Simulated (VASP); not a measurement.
# Single-point calculation, with input and output: Cu16HO (part 1 of 3)

System: Cu16HO (slab, 18 atoms in the cell).
Method: Kohn-Sham DFT of a periodic cell, RPBE, VASP PAW PBE potentials, recommended, no spin polarisation (VASP 6.6.1).

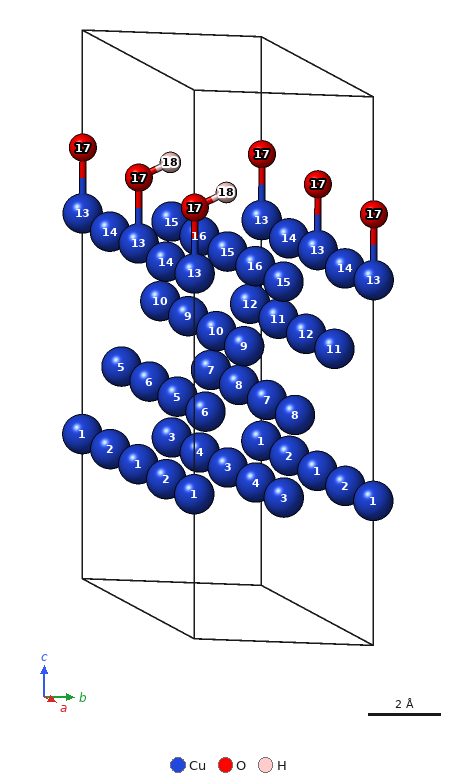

*The structure as given in the input (ball-and-stick view of the 2 × 1 repeat of the cell, with the vacuum cut short, seen slightly off an axis; bonded neighbours outside the cell are drawn too; atoms are numbered from 1 in the order of the input).*

## Key numbers

```tsv
quantity	value
outcome	converged
electrons treated	183
free energy	−58.5395 eV
Fermi energy	−0.212 eV
gap on the k-point mesh	none (metallic)
largest force (length of the vector), held atoms and coordinates included	0.392 eV/Å
hardware	4 threads of AMD EPYC (Zen 5), 450 GiB of memory available, shared host
wall time	6.2 min (CPU time 25 min)
peak memory	0.72 GiB
```

## Notes

The run has no spin polarisation, so a magnetic state may lie lower.

## INCAR
```
SYSTEM = Cu16HO
  PREC = Accurate
  ENCUT = 400
  EDIFF = 1E-6
  ISMEAR = 1
  SIGMA = 0.1
  LREAL = Auto
  LASPH = .TRUE.
  NELM = 80
  ALGO = Fast
  ISIF = 2
  LWAVE = .FALSE.
  LCHARG = .FALSE.
  GGA = RP
  NBANDS = 106
  ISYM = 0
  KPAR = 4
```

## KPOINTS
```
Automatic mesh
0
G
  6 6 1
  0 0 0
```

## POSCAR
```
Cu16HO                                  
1.0
    5.1053109602      0.0000000000      0.0000000000
    2.5526554801      4.4213289857      0.0000000000
    0.0000000000      0.0000000000     22.7527034153
  Cu              O               H             
    16     1     1
Selective dynamics
Direct
     0.0000000000000000    0.0000000000000000    0.1098770529999982   F   F   F
     0.5000000000000000    0.0000000000000000    0.1098770529999982   F   F   F
     0.0000000000000000    0.5000000000000000    0.1098770529999982   F   F   F
     0.5000000000000000    0.5000000000000000    0.1098770529999982   F   F   F
     0.1666666667000030    0.1666666667000030    0.2014808696999992   F   F   F
     0.6666666667000030    0.1666666667000030    0.2014808696999992   F   F   F
     0.1666666667000030    0.6666666667000030    0.2014808696999992   F   F   F
     0.6666666667000030    0.6666666667000030    0.2014808696999992   F   F   F
     0.8347490889853370    0.3302372298759251    0.2904553426337670   T   T   T
     0.3347906951195124    0.3310995333439581    0.2905129032751118   T   T   T
     0.8347930845701923    0.8345533043628968    0.2913909324561618   T   T   T
     0.3313245437629651    0.8339499563444923    0.2912639504080959   T   T   T
     0.0000498338878490    0.0021127224738875    0.3843662437130125   T   T   T
     0.5012506186867060    0.9977695215066263    0.3803246864546567   T   T   T
     0.0018306661408763    0.4979040155366938    0.3784178642485230   T   T   T
     0.5010411904580463    0.4975514028360302    0.3789576371337899   T   T   T
     0.9996475155785208    0.0033145888969026    0.4662204915516603   T   T   T
     0.9371694925230943    0.1991827538065971    0.4843494496012132   T   T   T
```

Launch command:
```bash
cat potpaw_PBE.64/Cu/POTCAR potpaw_PBE.64/O/POTCAR potpaw_PBE.64/H/POTCAR > POTCAR
mpirun -np 4 vasp_std > vasp.out
```

## OSZICAR
```
N       E                     dE             d eps       ncg     rms          rms(c)
DAV:   1     0.169352131482E+04    0.16935E+04   -0.67692E+04  4240   0.184E+03
DAV:   2     0.188297080537E+03   -0.15052E+04   -0.14648E+04  4240   0.443E+02
DAV:   3    -0.430713846249E+02   -0.23137E+03   -0.21656E+03  5392   0.217E+02
DAV:   4    -0.720281383909E+02   -0.28957E+02   -0.27826E+02  6438   0.773E+01
DAV:   5    -0.733265981064E+02   -0.12985E+01   -0.12945E+01  5384   0.195E+01    0.302E+01
RMM:   6    -0.641117372649E+02    0.92149E+01   -0.15669E+02  4599   0.103E+02    0.178E+01
RMM:   7    -0.596502070280E+02    0.44615E+01   -0.32490E+01  4429   0.511E+01    0.571E+00
RMM:   8    -0.589464016142E+02    0.70381E+00   -0.31851E+00  4935   0.895E+00    0.416E+00
RMM:   9    -0.586273924406E+02    0.31901E+00   -0.10404E+00  4590   0.640E+00    0.212E+00
RMM:  10    -0.585799116567E+02    0.47481E-01   -0.63851E-01  5275   0.335E+00    0.194E+00
RMM:  11    -0.585575318982E+02    0.22380E-01   -0.16367E-01  4607   0.259E+00    0.125E+00
RMM:  12    -0.585515257559E+02    0.60061E-02   -0.21637E-01  4790   0.244E+00    0.728E-01
RMM:  13    -0.585431290859E+02    0.83967E-02   -0.39020E-02  4590   0.131E+00    0.527E-01
RMM:  14    -0.585400656883E+02    0.30634E-02   -0.20825E-02  5878   0.602E-01    0.290E-01
RMM:  15    -0.585392004752E+02    0.86521E-03   -0.10971E-02  5045   0.379E-01    0.127E-01
RMM:  16    -0.585394961755E+02   -0.29570E-03   -0.33908E-03  4885   0.259E-01    0.189E-01
RMM:  17    -0.585388892094E+02    0.60697E-03   -0.14083E-03  4725   0.228E-01    0.366E-02
RMM:  18    -0.585389326189E+02   -0.43410E-04   -0.31648E-04  5262   0.819E-02    0.240E-02
RMM:  19    -0.585390094006E+02   -0.76782E-04   -0.13821E-04  4805   0.583E-02    0.189E-02
RMM:  20    -0.585391107554E+02   -0.10135E-03   -0.95318E-05  4793   0.462E-02    0.957E-03
RMM:  21    -0.585391709918E+02   -0.60236E-04   -0.38563E-05  4855   0.279E-02    0.119E-02
RMM:  22    -0.585392422750E+02   -0.71283E-04   -0.18371E-05  4663   0.227E-02    0.119E-02
RMM:  23    -0.585393318343E+02   -0.89559E-04   -0.29625E-05  5069   0.208E-02    0.478E-03
RMM:  24    -0.585393593984E+02   -0.27564E-04   -0.61891E-06  3930   0.143E-02    0.365E-03
RMM:  25    -0.585394021330E+02   -0.42735E-04   -0.46038E-06  3371   0.883E-03    0.391E-03
RMM:  26    -0.585394253547E+02   -0.23222E-04   -0.26876E-06  2994   0.856E-03    0.207E-03
RMM:  27    -0.585394414427E+02   -0.16088E-04   -0.13510E-06  2782   0.592E-03    0.181E-03
RMM:  28    -0.585394563524E+02   -0.14910E-04   -0.84264E-07  2748   0.462E-03    0.234E-03
RMM:  29    -0.585394679305E+02   -0.11578E-04   -0.94308E-07  2826   0.334E-03    0.165E-03
RMM:  30    -0.585394699574E+02   -0.20270E-05   -0.26552E-07  2588   0.274E-03    0.799E-04
RMM:  31    -0.585394719698E+02   -0.20123E-05   -0.23497E-07  2525   0.194E-03    0.466E-04
RMM:  32    -0.585394733816E+02   -0.14118E-05   -0.12714E-07  2535   0.189E-03    0.384E-04
RMM:  33    -0.585394738391E+02   -0.45754E-06   -0.42256E-08  2089   0.112E-03
   1 F= -.58539474E+02 E0= -.58535718E+02  d E =-.112673E-01
```

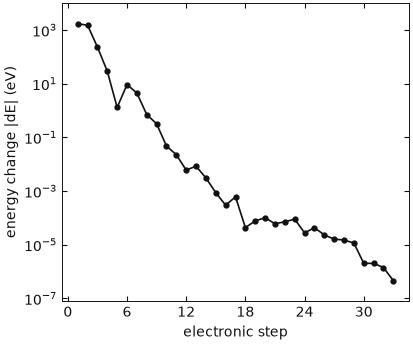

*Convergence of the self-consistent field: energy change |dE| against the electronic step.*

It takes 33 electronic steps. The density is held fixed in the first few steps, and dE rises again when its update begins.

## Parts of OUTCAR
```
SYSTEM = Cu16HO
   PREC = Accurate
   ENCUT = 400
   EDIFF = 1E-6
   ISMEAR = 1
   LREAL = Auto
   LASPH = .TRUE.
   NELM = 80
   ISIF = 2
   GGA = RP
   ISYM = 0

 ion  position               nearest neighbor table
   1  0.000  0.000  0.110-   3 2.55   3 2.55   4 2.55   4 2.55   2 2.55   2 2.55   7 2.55   6 2.55
                             5 2.55
   2  0.500  0.000  0.110-   4 2.55   3 2.55   4 2.55   3 2.55   1 2.55   1 2.55   8 2.55   5 2.55
                             6 2.55
   3  0.000  0.500  0.110-   1 2.55   1 2.55   2 2.55   2 2.55   4 2.55   4 2.55   5 2.55   8 2.55
                             7 2.55
   4  0.500  0.500  0.110-   2 2.55   1 2.55   2 2.55   1 2.55   3 2.55   3 2.55   6 2.55   7 2.55
                             8 2.55
   5  0.167  0.167  0.201-   9 2.50  10 2.50  12 2.52   7 2.55   7 2.55   8 2.55   8 2.55   6 2.55
                             6 2.55   3 2.55   2 2.55   1 2.55
   6  0.667  0.167  0.201-   9 2.50  10 2.50  11 2.52   8 2.55   7 2.55   8 2.55   7 2.55   5 2.55
                             5 2.55   4 2.55   1 2.55   2 2.55
   7  0.167  0.667  0.201-  10 2.51  12 2.52  11 2.52   5 2.55   5 2.55   6 2.55   6 2.55   8 2.55
                             8 2.55   1 2.55   4 2.55   3 2.55
   8  0.667  0.667  0.201-   9 2.51  12 2.52  11 2.53   6 2.55   5 2.55   6 2.55   5 2.55   7 2.55
                             7 2.55   2 2.55   3 2.55   4 2.55
   9  0.835  0.330  0.290-  15 2.49  16 2.50   6 2.50   5 2.50   8 2.51  11 2.53  12 2.53  10 2.55
                            10 2.56  12 2.57  11 2.57  13 2.58
  10  0.335  0.331  0.291-  15 2.48  16 2.49   6 2.50   5 2.50   7 2.51  14 2.52  11 2.54  12 2.55
                             9 2.55   9 2.56  12 2.56  11 2.56
  11  0.835  0.835  0.291-  15 2.48  14 2.50   7 2.52   6 2.52   8 2.53   9 2.53  12 2.53  10 2.54
                            10 2.56  12 2.57   9 2.57  13 2.58
  12  0.331  0.834  0.291-  16 2.49  14 2.51   7 2.52   5 2.52   8 2.52  11 2.53   9 2.53  10 2.55
                            10 2.56   9 2.57  11 2.57  13 2.58
  13  0.000  0.002  0.384-  17 1.86  15 2.54  16 2.54  14 2.55  14 2.56  16 2.57  15 2.57  12 2.58
                            11 2.58   9 2.58
  14  0.501  0.998  0.380-  11 2.50  12 2.51  10 2.52  13 2.55  16 2.55  15 2.55  15 2.55  16 2.55
                            13 2.56
  15  0.002  0.498  0.378-  11 2.48  10 2.48   9 2.49  13 2.54  16 2.55  14 2.55  14 2.55  16 2.56
                            13 2.57
  16  0.501  0.498  0.379-  12 2.49  10 2.49   9 2.50  13 2.54  15 2.55  14 2.55  14 2.55  15 2.56
                            13 2.57
  17  1.000  0.003  0.466-  18 0.98  13 1.86
  18  0.937  0.199  0.484-  17 0.98

IMPORTANT INFORMATION: All symmetrisations will be switched off!
NOSYMM: (Re-)initialisation of all symmetry stuff for point group C_1.

----------------------------------------------------------------------------------------

                                     Primitive cell

  volume of cell :     513.5799

  direct lattice vectors                    reciprocal lattice vectors
     5.105310960  0.000000000  0.000000000     0.195874455 -0.113088169  0.000000000
     2.552655480  4.421328986  0.000000000     0.000000000  0.226176338  0.000000000
     0.000000000  0.000000000 22.752703415     0.000000000  0.000000000  0.043950821

  length of vectors
     5.105310960  5.105310960 22.752703415     0.226176338  0.226176338  0.043950821

  position of ions in fractional coordinates (direct lattice)
     0.000000000  0.000000000  0.109877053
     0.500000000  0.000000000  0.109877053
     0.000000000  0.500000000  0.109877053
     0.500000000  0.500000000  0.109877053
     0.166666667  0.166666667  0.201480870
     0.666666667  0.166666667  0.201480870
     0.166666667  0.666666667  0.201480870
     0.666666667  0.666666667  0.201480870
     0.834749089  0.330237230  0.290455343
     0.334790695  0.331099533  0.290512903
     0.834793085  0.834553304  0.291390932
     0.331324544  0.833949956  0.291263950
     0.000049834  0.002112722  0.384366244
     0.501250619  0.997769522  0.380324686
     0.001830666  0.497904016  0.378417864
     0.501041190  0.497551403  0.378957637
     0.999647516  0.003314589  0.466220492
     0.937169493  0.199182754  0.484349450

  ion indices of the primitive-cell ions
   primitive index   ion index
                 1           1
                 2           2
                 3           3
                 4           4
                 5           5
                 6           6
                 7           7
                 8           8
                 9           9
                10          10
                11          11
                12          12
                13          13
                14          14
                15          15
                16          16
                17          17
                18          18

----------------------------------------------------------------------------------------

 KPOINTS: Automatic mesh

Automatic generation of k-mesh.
 Grid dimensions read from file:
 generate k-points for:    6    6    1

 Generating k-lattice:

  Cartesian coordinates                     Fractional coordinates (reciprocal lattice)
     0.032645742 -0.018848028  0.000000000     0.166666667 -0.000000000  0.000000000
     0.000000000  0.037696056  0.000000000     0.000000000  0.166666667  0.000000000
     0.000000000  0.000000000  0.043950821     0.000000000  0.000000000  1.000000000

  Length of vectors
     0.037696056  0.037696056  0.043950821

  Shift w.r.t. Gamma in fractional coordinates (k-lattice)
     0.000000000  0.000000000  0.000000000

 Subroutine IBZKPT returns following result:
 ===========================================

 Found     20 irreducible k-points:

 Following reciprocal coordinates:
            Coordinates               Weight
  0.000000  0.000000  0.000000      1.000000
  0.166667  0.000000  0.000000      2.000000
  0.166667  0.166667  0.000000      2.000000
  0.000000  0.166667  0.000000      2.000000
  0.333333 -0.000000  0.000000      2.000000
  0.333333  0.333333  0.000000      2.000000
  0.000000  0.333333  0.000000      2.000000
  0.500000  0.000000  0.000000      1.000000
  0.500000  0.500000  0.000000      1.000000
  0.000000  0.500000  0.000000      1.000000
  0.333333  0.166667  0.000000      2.000000
  0.166667  0.333333  0.000000      2.000000
 -0.166667  0.166667  0.000000      2.000000
  0.500000  0.166667  0.000000      2.000000
  0.333333  0.500000  0.000000      2.000000
 -0.166667  0.333333  0.000000      2.000000
  0.333333 -0.166667  0.000000      2.000000
 -0.166667  0.500000  0.000000      2.000000
  0.500000 -0.333333  0.000000      2.000000
 -0.333333  0.333333  0.000000      2.000000
```
